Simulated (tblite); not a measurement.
# IPEA1-xTB run of Cd2H2Cl2 ((HCd-mu-Cl)2)

We compute a calculation of the kind “dissociation” of Cd2H2Cl2 ((HCd-mu-Cl)2). Input form: a Python script.

The calculation is run with tblite 0.8.0.

1 further run of the same task is left out (set aside as unsound or not needed).

### 1 Starting point

Cd2H2Cl2: 6 atoms, total charge 0, spin state singlet. Geometry: a GFN2-xTB relaxation, a rough one for these elements and not checked as a minimum.

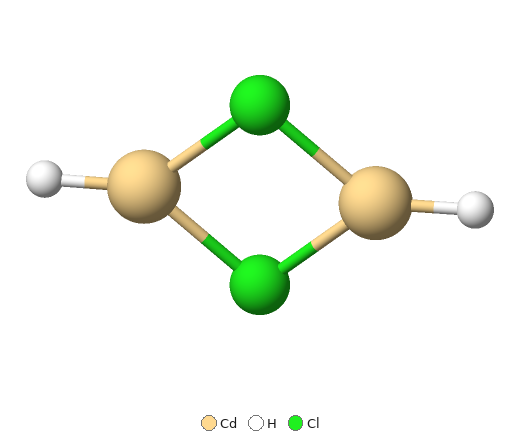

The structure, seen from a chosen angle (cadmium orange, hydrogen white, chlorine green).

### 2 A calculation of the kind “dissociation” at IPEA1-xTB

Contents of run.py:

```python
import json
import numpy as np
from tblite.interface import Calculator

symbols = ["Cd", "H", "Cl", "Cd", "H", "Cl"]
numbers = np.array([48, 1, 17, 48, 1, 17])
positions = np.array([
    [1.466200, -0.251670, 1.150510],
    [2.729410, -0.472330, 2.135050],
    [1.001700, 0.506970, -1.166970],
    [-1.467610, 0.256440, -1.147520],
    [-2.725870, 0.458010, -2.142430],
    [-1.003840, -0.497410, 1.171360],
]) / 0.529177210903

def run(atoms, charge, uhf):
    xtb = Calculator("IPEA1-xTB", numbers[atoms], positions[atoms], charge=charge, uhf=uhf)
    xtb.set("verbosity", 0)
    return xtb.singlepoint()

wfn = run(list(range(len(numbers))), 0, 0)
a, b = [0, 1, 2, 3, 5], [4]  # atoms on either side of the bond
channels = [[0, 1, 0, 1], [1, 0, -1, 0]]  # charge and unpaired electrons of a, then of b
print(f"whole molecule: E = {wfn.get('energy'):.8f} Eh")
print("fragment a:", " ".join(symbols[i] for i in a), "  fragment b:", " ".join(symbols[i] for i in b))
de = []
for qa, na, qb, nb in channels:
    ea, eb = run(a, qa, na).get("energy"), run(b, qb, nb).get("energy")
    de.append(float(ea + eb - wfn.get("energy")))
    print(f"a({qa:+d}, {na}) + b({qb:+d}, {nb}): E(a) = {ea:.6f}, E(b) = {eb:.6f} Eh, snapping energy {de[-1] * 627.5095:.3f} kcal/mol")
out = {k: np.asarray(wfn.get(k)).tolist() for k in ("energy", "gradient", "charges", "dipole", "orbital-energies", "orbital-occupations")}
out.update(symbols=symbols, positions=(positions * 0.529177210903).tolist(), snap=de)
json.dump(out, open("results.json", "w"))
```

Started as:

```bash
$ python run.py
```

What it wrote:

```text
whole molecule: E = -11.37968546 Eh
fragment a: Cd H Cl Cd Cl   fragment b: H
a(+0, 1) + b(+0, 1): E(a) = -10.791764, E(b) = -0.386674 Eh, snapping energy 126.285 kcal/mol
a(+1, 0) + b(-1, 0): E(a) = -10.307152, E(b) = -0.620929 Eh, snapping energy 283.386 kcal/mol
```

Wall time 0.33 s (1 thread of Intel Xeon at 2.50GHz (Skylake/Cascade Lake), shared host).

### 3 What came out

Level: IPEA1-xTB.

```
                quantity         value
            total energy  -11.37969 Eh
           dipole moment        0.03 D
             HOMO energy     -13.10 eV
             LUMO energy      -6.58 eV
           HOMO–LUMO gap       6.52 eV
largest force on an atom    1.315 eV/Å
```

In words: The largest force is 1.32 eV/Å: the shape isn't a stationary point for this species at this level.
